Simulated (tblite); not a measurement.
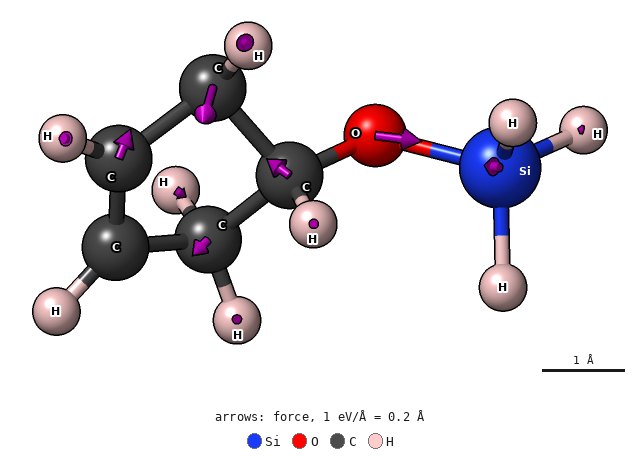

Starting geometry of C5H9OSi (multiplicity 2) with the computed forces as purple arrows. Style: ball-and-stick. Shown from a free direction.

All numbers below come from GFN2-xTB geometry optimisation, gas phase (tblite). 

What follows when this structure is relaxed?

Answer. It isn't relaxed: the largest force vector, on a C atom, is 4.58 eV/Å. The final displacements have little in common with the starting forces (cosine between the two patterns 0.19). The largest move after the best rigid fit is that of an H atom, 1.64 Å. By element the largest moves are H 1.64 Å, C 1.21 Å, O 0.65 Å, Si 0.44 Å. Near-neighbour distances that change, for instance: C–C 1.508 → 1.376 Å, O–Si 1.720 → 1.616 Å, C–H 1.121 → 1.073 Å, C–O 1.361 → 1.405 Å. Among the angles between lasting bonds that change: Si–O–C 114.0° → 131.6°, C–C–H 109.8° → 127.2°, C–C–H 111.0° → 122.2°. Among other motions, torsion angles change about C–O by about 65°. The energy falls by 1.502 eV in 159 geometry steps.

The GFN2-xTB geometry optimisation behind this (16 atoms in its input) took 1.6 s on one thread of Arm Neoverse N1, with a peak memory of 0.18 GiB. The host was shared, so the time is rough.
